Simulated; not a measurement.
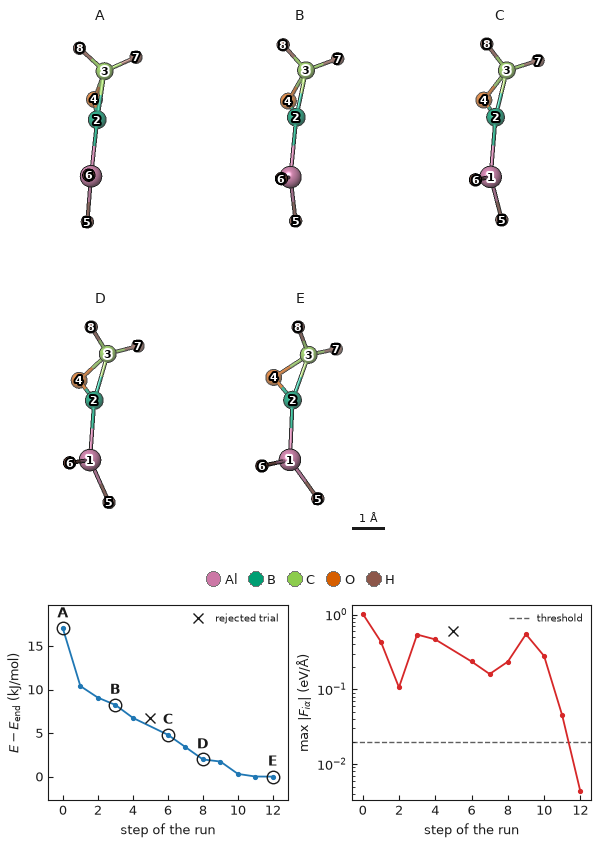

Frames of a relaxation of CH$_{4}$AlBO, marked on the history of the run. A ball-and-stick model, seen from a free direction.

The run was meant to prepare an end point of a later path (hydrogen shift) calculation, from a guessed geometry; whether the relaxed structure still is that end point isn't judged here.

Computed with an electronic-structure code, RKS PBE0/def2-SVP.

Input file:
```yaml
crystal:
  periodic: [false, false, false]
  atoms:
    - { symbol: Al, position_ang: [-0.94622, 1.51332, -0.58276] }
    - { symbol: B, position_ang: [0.23392, -0.15889, -0.22766] }
    - { symbol: C, position_ang: [0.69993, -1.32215, 0.66882] }
    - { symbol: O, position_ang: [1.22897, -0.9417, -0.61847] }
    - { symbol: H, position_ang: [-1.05104, 2.28509, -1.93743] }
    - { symbol: H, position_ang: [-1.8091, 2.11358, 0.57013] }
    - { symbol: H, position_ang: [0.22596, -2.29624, 0.65666] }
    - { symbol: H, position_ang: [1.41759, -1.19301, 1.47072] }
basis:
  gaussian: { orbitals: def2-SVP }
hamiltonian:
  xc: pbe0
relax:
  f_tol: 0.02
  max_steps: 50
```

Launched with:
```bash
dft run input.yaml --threads 1 --pin off --max-ram 2048MiB --backend cpu --events-out ev --progress --plain --runs-dir out
```

Q: Describe the path.

A: The largest move after the best rigid fit is that of H5, 0.98 Å. By element the largest moves are H 0.98 Å, O 0.75 Å, B 0.22 Å, C 0.16 Å, Al 0.06 Å. Among the contacts that change: Al1–B2 2.077 → 2.109 Å, Al1–H5 1.563 → 1.592 Å, C3–O4 1.443 → 1.466 Å, B2–O4 1.325 → 1.338 Å. Among the angles between lasting bonds that change: Al1–B2–O4 148.4° → 141.8°, Al1–B2–C3 151.5° → 157.4°, B2–Al1–H5 125.7° → 120.3°. Among other motions, torsion angles change about Al1–B2 by about 80°. The energy falls by 17.0 kJ/mol in 11 accepted moves (12 points after the start). The largest force component goes from 1 to 0.0043 eV/Å. The line search rejected the trial step at point 5 of the run, counted from 0. From step 0 to 3: H5 moves most (0.28 Å), energy −8.78 kJ/mol. From step 3 to 6: H5 moves most (0.20 Å), energy −3.43 kJ/mol. From step 6 to 8: H5 moves most (0.24 Å), energy −2.83 kJ/mol. From step 8 to 12: H5 moves most (0.32 Å), energy −1.97 kJ/mol.

```json
{"step": "0", "E − E(0), kJ/mol": "0.00", "largest force component, eV/Å": "1.0283", "note": ""}
{"step": "1", "E − E(0), kJ/mol": "-6.61", "largest force component, eV/Å": "0.4349", "note": ""}
{"step": "2", "E − E(0), kJ/mol": "-7.94", "largest force component, eV/Å": "0.1061", "note": ""}
{"step": "3", "E − E(0), kJ/mol": "-8.78", "largest force component, eV/Å": "0.5398", "note": ""}
{"step": "4", "E − E(0), kJ/mol": "-10.27", "largest force component, eV/Å": "0.4650", "note": ""}
{"step": "5", "E − E(0), kJ/mol": "-10.26", "largest force component, eV/Å": "0.5974", "note": "rejected"}
{"step": "6", "E − E(0), kJ/mol": "-12.21", "largest force component, eV/Å": "0.2355", "note": ""}
{"step": "7", "E − E(0), kJ/mol": "-13.62", "largest force component, eV/Å": "0.1601", "note": ""}
{"step": "8", "E − E(0), kJ/mol": "-15.04", "largest force component, eV/Å": "0.2342", "note": ""}
{"step": "9", "E − E(0), kJ/mol": "-15.28", "largest force component, eV/Å": "0.5459", "note": ""}
{"step": "10", "E − E(0), kJ/mol": "-16.70", "largest force component, eV/Å": "0.2790", "note": ""}
{"step": "11", "E − E(0), kJ/mol": "-17.00", "largest force component, eV/Å": "0.0448", "note": ""}
{"step": "12", "E − E(0), kJ/mol": "-17.01", "largest force component, eV/Å": "0.0043", "note": ""}
```

The PBE0/def2-SVP relaxation behind this (8 atoms in its input) took 79 s of wall time on one thread of Intel Xeon Platinum 8259CL (Skylake/Cascade Lake), with a peak memory of 0.16 GiB. The host was shared with other jobs. The program was a development build.
